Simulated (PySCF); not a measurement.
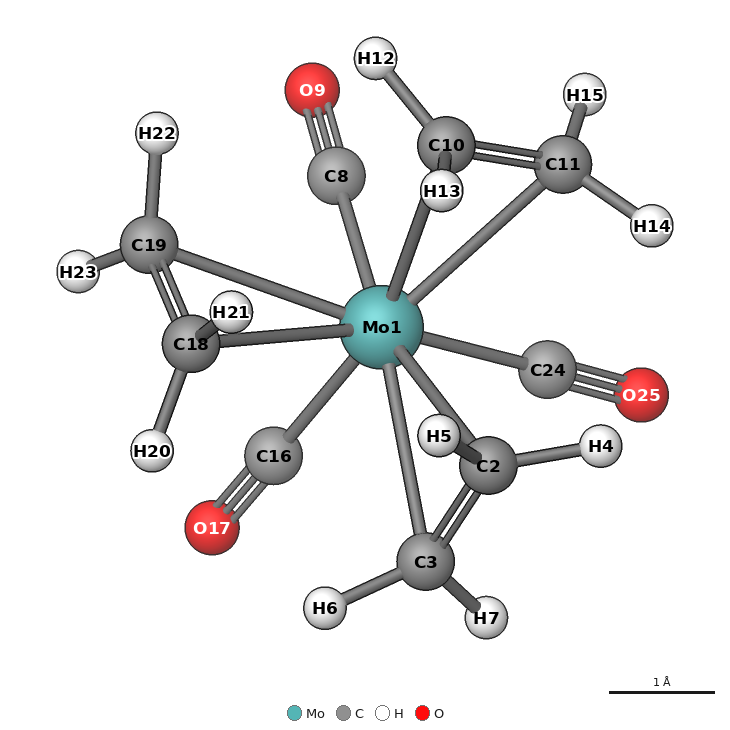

Charge 0, singlet. Computed geometry: PBE0-D3(BJ)/def2-SVP optimisation. No frequency run is at hand to confirm it as a minimum.

List the bonds and their lengths. Leave out bonds to hydrogen.

| bond | length (Å) |
| --- | --- |
| Mo1–C2 | 2.395 |
| Mo1–C3 | 2.446 |
| Mo1–C8 | 1.985 |
| Mo1–C10 | 2.394 |
| Mo1–C11 | 2.445 |
| Mo1–C16 | 1.985 |
| Mo1–C18 | 2.394 |
| Mo1–C19 | 2.443 |
| Mo1–C24 | 1.986 |
| C2–C3 | 1.379 |
| C8–O9 | 1.151 |
| C10–C11 | 1.379 |
| C16–O17 | 1.151 |
| C18–C19 | 1.379 |
| C24–O25 | 1.150 |

Run time: the PBE0-D3(BJ)/def2-SVP geometry optimisation behind this (25 atoms in its input) took 4.4 min of wall time on 2 threads of Intel Xeon 6975P-C, with a peak memory of 1.7 GiB. The host was shared, so the time is rough.
